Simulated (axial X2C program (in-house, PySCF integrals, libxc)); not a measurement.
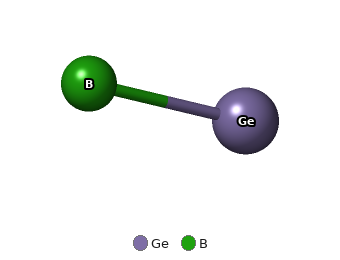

Fig. 1: The molecule at the reference distance of 1.920 Å.

Relativistic diatomic calculation, with input and output: GeB⁻

System: GeB⁻, single determinant with Ω = 1 (not the lowest found). The distance is the PBE0 minimum at charge −1.
Method: expectation values, HF and Kohn-Sham, two-component X2C with atomic mean-field Coulomb and Gaunt terms, Ge dyall-acv3z, B dyall-av3z (cores contracted) (axial X2C program (in-house, PySCF integrals, libxc)).

### The input
```
{"zs": [32, 5], "q": -1, "bas": ["dyall-acv3z", "dyall-av3z"], "r0": 2.06, "levels": ["PBE0", "HF", "PBE50", "BHandHLYP", "PBE"], "nst": 3}
```

The line is the task of a batch: nuclear charges, charge, bases, the levels to run, a first guess of the distance and further settings. This report covers the levels named above. The log is that of the reference distance, started from orbitals converged before.

The run was one of a batch that the task file lists, launched with:
```bash
python <driver script> task.json out
```

### Output
```
two-component X2C + atomic mean field  PBE0
basis functions 182  fitting functions 1002  grid points 5079
iter        total energy     max residual
   1      -2122.648325115     6.62e-06
   2      -2122.648325115     9.67e-06
converged
one-electron -3049.97885602  Coulomb 967.96390207  exact exchange -20.59906675  xc functional -63.41026510  nuclear repulsion 44.09810091  atomic mean-field constant -0.72214022
```

### Expectation values by level of theory

```
                                             quantity    PBE0      HF   PBE50  BHandHLYP     PBE
effective field for an electron dipole moment (GV/cm)   0.258   0.326   0.341      0.311   0.158
           field gradient at the first nucleus (a.u.)   −1.67   −2.20   −1.77      −1.72   −1.58
          field gradient at the second nucleus (a.u.)  −0.164  −0.225  −0.184     −0.198  −0.142
                           A∥/gI, first nucleus (MHz)     350     237     316        320     391
                          A∥/gI, second nucleus (MHz)    90.6     154    94.0       93.5    90.5
```

Each column comes from one determinant with 2 or more unpaired spinors, which can mix states, in a basis with contracted cores. Its net spin projection is 0.00, less than that of parallel spins, so it mixes states of different spin, and the effective field and the spin part of A∥ belong to no true state. The levels disagree widely: the effective field runs from 0.158 to 0.341 GV/cm. They may not all have settled in the same state, and these values aren't reliable properties of the molecule.

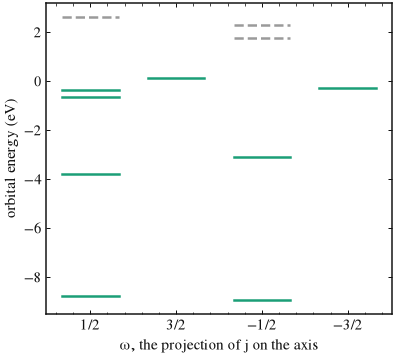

Fig. 2: Orbital energies (PBE0) near the frontier at 1.92 Å, filled (solid) and empty (dashed). The highest filled spinor (3/2; 47 % B p, 45 % Ge p) lies at 0.11 eV, the lowest empty one (−1/2; 49 % Ge p, 45 % B p) at 1.75 eV. A filled level above zero is held only by the finite basis .

### Summary

- outcome: converged; the determinant mixes spin states; a filled level lies above zero
- hardware: 1 thread of Arm Neoverse V1, 112 GiB of memory available, shared host
- wall time: 3.3 s
- peak memory: 0.36 GiB

### Remarks

The highest filled level (PBE0, up to 0.11 eV) lies above zero. That is common for anions, where the functional's self-interaction leaves the outer electrons unbound; only the finite basis holds them, so such levels depend on it.
